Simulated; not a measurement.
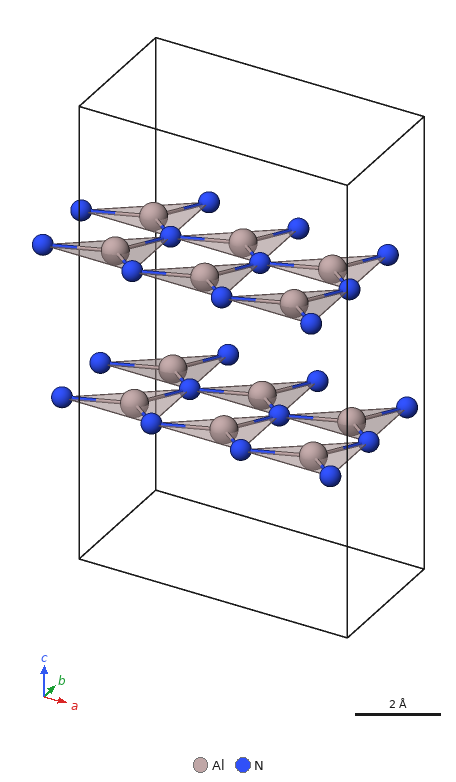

Fig. 1: The input geometry (polyhedral view of the 3 × 2 repeat of the cell, with the vacuum cut short, seen slightly off an axis; polyhedra are completed across the faces of the cell).

Single-point calculation of AlN

- system: AlN (slab, 4 atoms in the cell)
- method: DFT, PBE, dispersion d3bj, plane waves, PAW, PAW set soft_1, no spin polarisation

Figures and captions count atoms from 1; the log counts them from 0 in places.

The input:
```yaml
crystal:
  lattice:
    - [3.1210849957, 0.0, 0.0]
    - [-1.5605424979, 2.7029388937, 0.0]
    - [0.0, 0.0, 17.5]
  atoms:
    - { symbol: Al, position: [0.3333333333, 0.6666666667, 0.2571428571] }
    - { symbol: "N", position: [0.6666666667, 0.3333333333, 0.2571428571] }
    - { symbol: Al, position: [0.3333333333, 1.1666666667, 0.4971428571] }
    - { symbol: "N", position: [0.6666666667, 0.8333333333, 0.4971428571] }
kpoints:
  mp_grid: { grid: [9, 9, 1], shift: [0.5, 0.5, 0.0] }
hamiltonian:
  xc: pbe
  pseudopotentials: { kind: paw, paw: { folder: soft_1 } }
  dispersion: d3bj
scf:
  occupations: { method: gaussian, width: 0.05 }
output:
  forces: true
  eigenvalues: true
efield:
  axis: 3
  dipole_correction: true
  ramp_width: 0.04
```

Launched with:
```bash
dft run input.yaml --threads 1 --pin off --max-ram 3072MiB --backend cpu --events-out ev --progress --plain --runs-dir out
```

The program's output:
```
Warning: crystal.symmetry: narrowed to the stabiliser of the k-point mesh — unitary ops 2 → 1; excluded 1 operation that carries a point of the 9×9×1 mesh (shift [0.5, 0.5, 0]) off the mesh (the run samples exactly the mesh kpoints.mp_grid names, as under crystal.symmetry.detect: false, and its converged state has the mesh's symmetry, not the crystal's; ε∞, the Born charges and the force constants of a linear response (`dielectric:` by the response, `phonons.method: dfpt`) are averaged over those of the crystal's operations that the state keeps within a tolerance, where `mesh_tensors`, `unaveraged_element` or `gamma_mean_max_change_ev_ang2` stands beside them; a row that `dielectric.field_direction` solves alone is averaged likewise, with nothing beside; a Γ-centred mesh of equal divisions is mapped onto itself by every operation and keeps the whole group, as does a half-shifted one under kpoints.further_shifts: images)
Engine: dft, x86_64-unknown-linux-gnu
Pseudopotentials: kind: paw
Pseudopotential: Al, paw, valence charge 3, recommended cutoff 420 eV (normal), [file]
Pseudopotential: N, paw, valence charge 5, recommended cutoff 420 eV (normal), [file]
Functional definition: PBE
  parameter kappa = 0.804
  parameter beta = 0.06672455060314922
  exchange = pbe_x(kappa = kappa, mu = beta*pi^2/3)
  correlation = pbe_c(beta = beta)
Crystal: 4 atoms, lattice volume = 147.632 Å³
Basis set: ecut = 420 eV, 2855 PW (Γ), exchange–correlation on 48×48×240 points (8 copies of the dense FFT grid, shifted against one another)
Bands: 12, of which v1, the nominal top of the filled ones, is band 8 counted from 1 (7 counted from 0)
Symmetry: 1 space group operations
k-points: 41 of 81 (time reversal used)
Non-local potential: Al, projectors of the file, l = 0: 2, l = 1: 2, l = 2: 1
Non-local potential: N, projectors of the file, l = 0: 2, l = 1: 2, l = 2: 1
PAW form: soft (Blöchl's): semilocal exchange-correlation on the pseudo side does not see the compensation charge
PAW one-centre angular grid: Al, 110 points (default); XC on 64 Gauss nodes
PAW one-centre angular grid: N, 110 points (default); XC on 64 Gauss nodes
Initial density: superposition of atomic densities (neutral atoms: chi_scale 0, normalization atom)
Initial wavefunctions: pseudopotential atomic-orbital guess
Functional: x = pbe(κ = 0.804, μ = 0.2195149727645171), c = pbe(β = 0.06672455060314922)
SCF iter   1: F=—  HF=-1854.566120 eV  |F-HF|=—  |Δ(HF+E_count)|=         —  Δρ=1.12e-1  dr2=2.54e1  ethr=3.10e-3  p=0.000 e·Å  D=3.71e-6 V/Å  ΔV_dip=-0.00 eV  dr2_dipole=2.47e-9  V_vac-E_F(+/−)=9.09/9.09 eV  ⟨swp⟩=6.8  Hψ=3677  notcnv=0
efield: sawtooth ramp at fractional position 0.8571 (placed from the atoms, in the widest stretch of the axis that holds none; the zero of the levels goes with the place), width 0.0400; the density the first Hamiltonian is built on has a dipole p = 0.000 e·Å; the dipole correction subtracts the counter field D = 3.71e-6 V/Å, which shifts the + side's vacuum level by -0.00 eV against the − side's; the planar-averaged density in the ramp window peaks in size at 4.4e-6 e/Å³
preconditioner: auto → none  [insulator: Δε(μ)=5.604 eV  Ē_g=13.658 eV  σ=0.050 eV  W_gap=1.00  n_scr=10 (ndim 8)  ℏωp=12.2 eV  f_vac=0.477  D(μ)=0.00/eV (n_scr^D=0)  ε∞_Penn≈1.8]
SCF iter   2: F=—  HF=-1848.897208 eV  |F-HF|=—  |Δ(HF+E_count)|=    5.67e0  Δρ=7.80e-2  dr2=6.95e0  ethr=3.10e-3  p=-0.000 e·Å  D=-3.52e-5 V/Å  ΔV_dip=0.00 eV  dr2_dipole=9.89e-9  V_vac-E_F(+/−)=3.47/3.47 eV  ⟨swp⟩=4.9  Hψ=2082  notcnv=0
SCF iter   3: F=—  HF=-1847.050865 eV  |F-HF|=—  |Δ(HF+E_count)|=    1.85e0  Δρ=1.72e-2  dr2=3.16e-1  ethr=3.10e-3  p=0.000 e·Å  D=1.08e-5 V/Å  ΔV_dip=-0.00 eV  dr2_dipole=1.36e-8  V_vac-E_F(+/−)=4.82/4.82 eV  ⟨swp⟩=3.3  Hψ=1457  notcnv=0
SCF iter   4: F=—  HF=-1846.999356 eV  |F-HF|=—  |Δ(HF+E_count)|=   5.15e-2  Δρ=4.83e-3  dr2=7.26e-2  ethr=1.97e-3  p=-0.000 e·Å  D=-3.73e-4 V/Å  ΔV_dip=0.01 eV  dr2_dipole=6.93e-7  V_vac-E_F(+/−)=3.37/3.36 eV  ⟨swp⟩=4.1  Hψ=1212  notcnv=0
SCF iter   5: F=—  HF=-1846.982185 eV  |F-HF|=—  |Δ(HF+E_count)|=   1.72e-2  Δρ=2.23e-3  dr2=1.20e-2  ethr=4.54e-4  p=0.000 e·Å  D=6.87e-5 V/Å  ΔV_dip=-0.00 eV  dr2_dipole=3.03e-8  V_vac-E_F(+/−)=3.79/3.79 eV  ⟨swp⟩=3.0  Hψ=955  notcnv=0
SCF iter   6: F=—  HF=-1846.979050 eV  |F-HF|=—  |Δ(HF+E_count)|=   3.14e-3  Δρ=8.63e-4  dr2=1.87e-3  ethr=7.47e-5  p=-0.000 e·Å  D=-6.17e-5 V/Å  ΔV_dip=0.00 eV  dr2_dipole=1.84e-8  V_vac-E_F(+/−)=3.88/3.87 eV  ⟨swp⟩=2.1  Hψ=669  notcnv=0
SCF iter   7: F=—  HF=-1846.978422 eV  |F-HF|=—  |Δ(HF+E_count)|=   6.28e-4  Δρ=6.49e-5  dr2=1.04e-5  ethr=1.17e-5  p=0.000 e·Å  D=1.11e-4 V/Å  ΔV_dip=-0.00 eV  dr2_dipole=6.17e-8  V_vac-E_F(+/−)=3.98/3.98 eV  ⟨swp⟩=2.9  Hψ=757  notcnv=0
SCF iter   8: F=—  HF=-1846.978380 eV  |F-HF|=—  |Δ(HF+E_count)|=   4.22e-5  Δρ=1.75e-5  dr2=1.14e-6  ethr=6.52e-8  p=-0.000 e·Å  D=-2.42e-4 V/Å  ΔV_dip=0.00 eV  dr2_dipole=3.21e-7  V_vac-E_F(+/−)=3.98/3.97 eV  ⟨swp⟩=2.0  Hψ=811  notcnv=0
SCF iter   9: F=—  HF=-1846.978380 eV  |F-HF|=—  |Δ(HF+E_count)|=   2.18e-7  Δρ=8.58e-6  dr2=2.57e-7  ethr=7.12e-9  p=0.000 e·Å  D=1.10e-4 V/Å  ΔV_dip=-0.00 eV  dr2_dipole=6.14e-8  V_vac-E_F(+/−)=3.98/3.98 eV  ⟨swp⟩=2.0  Hψ=700  notcnv=0
SCF iter  10: F=-1846.978380 eV  HF=-1846.978380 eV  |F-HF|=9.78e-10  |Δ(HF+E_count)|=   3.30e-8  Δρ=1.21e-6  dr2=2.94e-9  ethr=6.25e-10  p=0.000 e·Å  D=1.08e-5 V/Å  ΔV_dip=-0.00 eV  dr2_dipole=2.72e-10  V_vac-E_F(+/−)=3.98/3.98 eV  ⟨swp⟩=7.9  Hψ=3334  notcnv=0
SCF 1 converged in 10 iterations: F = -1846.978380 eV  dr2 = 2.94e-9
  greatest PAW one-centre occupation: 0.792 electrons in one spin orbital (limit 2), on the N atom at site 1 (counted from 0), in its partial waves of l = 0
```

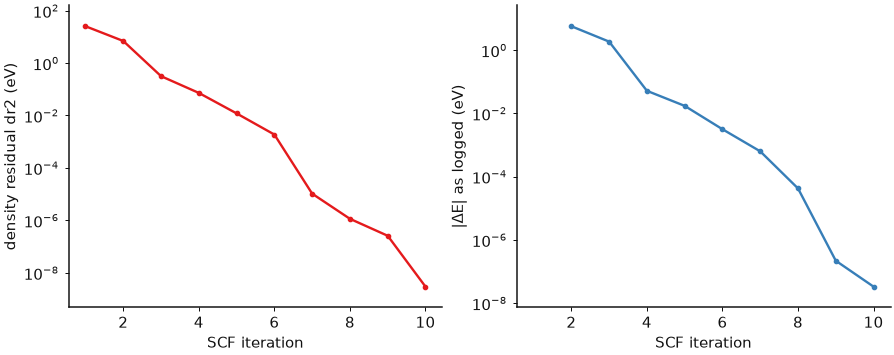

Fig. 2: Convergence of the self-consistent field: density residual dr2 and size of the energy change against the SCF iteration. The residual falls at every step.

```
SCF converged after 10 iterations
Free energy (F): -1846.978380 eV
Harris-Foulkes:  -1846.978380 eV  (|F-HF|=9.78e-10)
Internal energy: -1846.978380 eV  (E = F + TS)
E sigma→0 (E₀):  -1846.978380 eV
Fermi energy:    -0.474190 eV
Dipole field:    D = -0.000015 V/Å  (p = -0.000012 e·Å, saw-weighted, corrected)
Work function:   Φ+ = 3.9754 eV   Φ− = 3.9751 eV
Levels:          The Fermi level and band energies are counted from a zero that moves with the ramp; work functions are not
--- Per-component energies (eV) ---
  E_band       = -104.668555
  E_kinetic    = 306.351697
  E_local      = -3338.520614  (includes V_loc(G=0)·N_el)
  E_nonlocal   = 90.327600
  E_hartree    = 1547.314957
  E_xc         = -194.709442
  E_vxc        = -209.172616  (∫ρ·V_xc dr)
  E_paw        = -1195.841013  (= ΣΔE_a)
  E_vpaw       = -48.285020  (= ΣTr[D̂ρ^β])
  E_aug_tail   = 0.001749  (compensation charges beyond the density's cutoff)
  E_efield     = 0.000000  (sawtooth field / dipole correction)
  E_vefield    = 0.000000  (∫n·V_field dr)
  E_ewald      = 938.574224
  E_disp       = -0.477538  (pairwise vdW)
  E_smearing   = -0.000000  (= −TS)
  E_closure    = -0.000000  (closes the sum)
  Σ components = -1846.978380   (vs F -1846.978380, Δ=0.00e0)
--- Forces (eV/Å), atoms counted from 1 ---
  atom   1  Al     0.00988326     0.00573774     0.10841942
  atom   2  N     -0.00988377    -0.00573805    -0.00058638
  atom   3  Al     0.00988333     0.00573779    -0.10844376
  atom   4  N     -0.00988363    -0.00573802     0.00066177
  max |Σ_I F_I| component: 5.11e-5 eV/Å
--- Band table (eV; the first three rows and the last of 41) ---
  k-point 0: bands = ["-15.4227", "-15.3871", "-4.2643", "-3.6685", "-3.0318", "-3.0016", "-2.6091", "-2.6041", "1.0750", "2.1872", "3.3248", "4.3561"]
  k-point 1: bands = ["-15.1125", "-15.0808", "-4.2105", "-4.1648", "-3.8130", "-3.2775", "-2.8453", "-2.8439", "1.9083", "2.8880", "3.7514", "4.8613"]
  k-point 2: bands = ["-14.6498", "-14.6257", "-5.4637", "-5.4409", "-3.1436", "-3.1294", "-3.1275", "-2.7063", "2.9223", "3.6338", "3.9862", "5.5540"]
  k-point 40: bands = ["-14.1172", "-14.1171", "-6.6478", "-6.6478", "-3.2612", "-3.2612", "-2.1258", "-2.1257", "3.3906", "3.3906", "4.4818", "4.4818"]
```

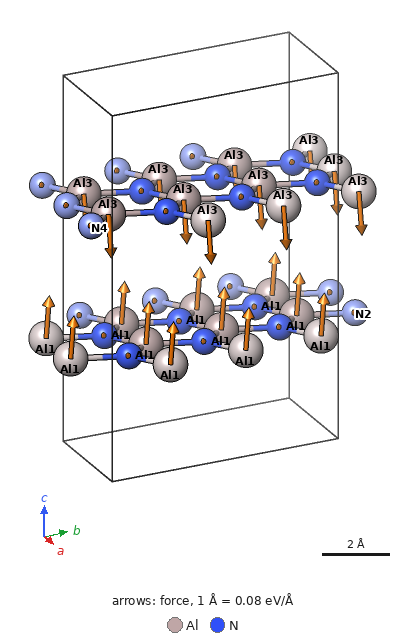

Fig. 3: Forces on the atoms as orange arrows (ball-and-stick view of the 2 × 3 repeat of the cell, with the vacuum cut short, seen slightly off an axis; neighbours outside the cell are drawn fainter; atoms are numbered from 1 in the order of the input). The largest act on Al1, Al3 (0.11 eV/Å). The geometry is not a stationary point of this energy.

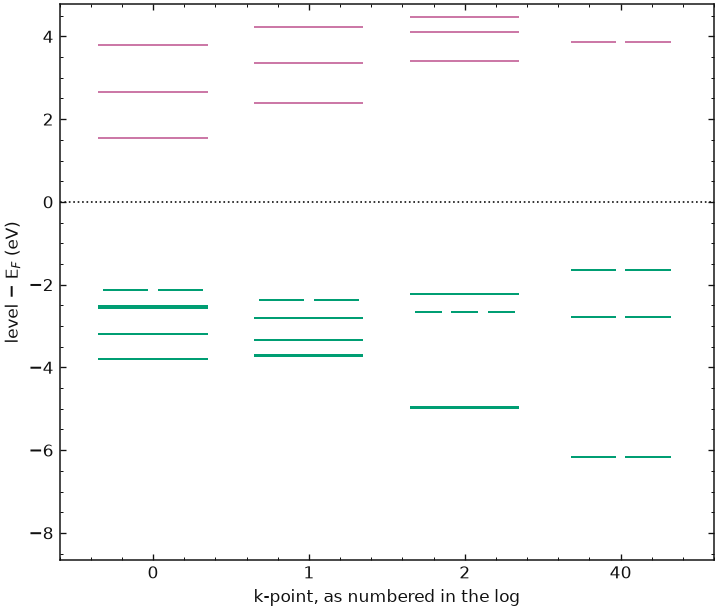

Fig. 4: Kohn–Sham levels near the Fermi level (dotted) at the few k-points that the log prints; levels within 0.02 eV of each other stand side by side. Among these points the highest filled and lowest empty levels are 3.20 eV apart; the gap on the full mesh, 2.64 eV, has an edge at a point that isn't printed.

Key numbers:

```csv
quantity,value
outcome,converged
electrons treated,16
free energy,−1846.9784 eV
Fermi energy,−0.474 eV
gap on the k-point mesh,2.64 eV
largest force (length of the vector),0.109 eV/Å
hardware,"1 thread of Intel Xeon (Sapphire Rapids), 32 GiB of memory available, shared host"
wall time,6.7 s
peak memory,0.43 GiB
```

Remarks:

Settings chosen away from the usual ones: kpoints.mp_grid.shift set to [0.5, 0.5, 0.0]; basis.ecutwfc removed. The program warns: the k-point mesh lowers the symmetry that the run can use.
